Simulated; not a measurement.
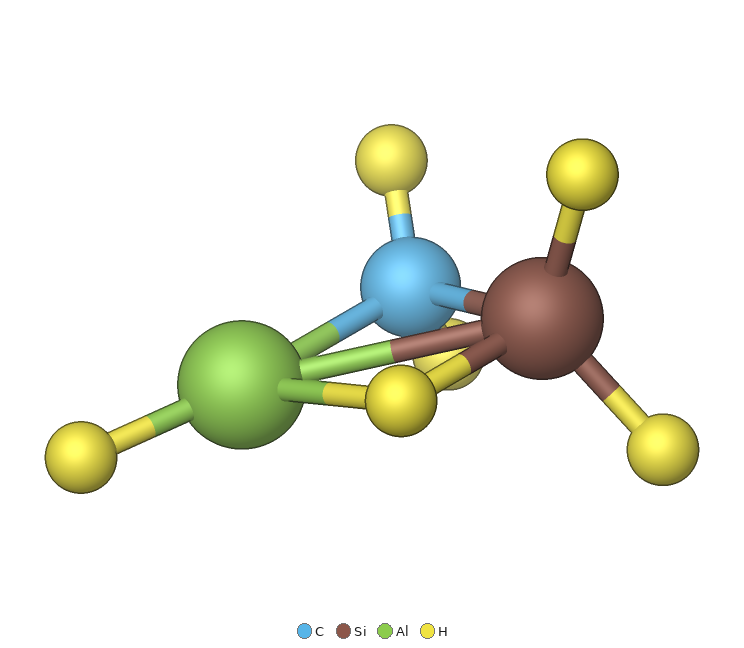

State: charge +1, singlet. The geometry was computed by an optimisation with PBE0-D4/def2-TZVP. No frequency run is at hand to confirm it as a minimum. Method: RKS PBE0-D4/def2-TZVPP.

Computed properties:

The species is CH₆AlSi⁺.
- HOMO energy (Kohn–Sham orbital): −13.54 eV
- LUMO energy (Kohn–Sham orbital): −7.06 eV
- HOMO–LUMO gap: 6.48 eV
- dispersion correction: −11.3 kJ/mol

Cost: the PBE0-D4/def2-TZVPP run behind this (9 atoms in its input) took 2.7 s (wall time) on 2 threads of Arm Neoverse V1. The host was shared, so the time is rough. The program was a development build.
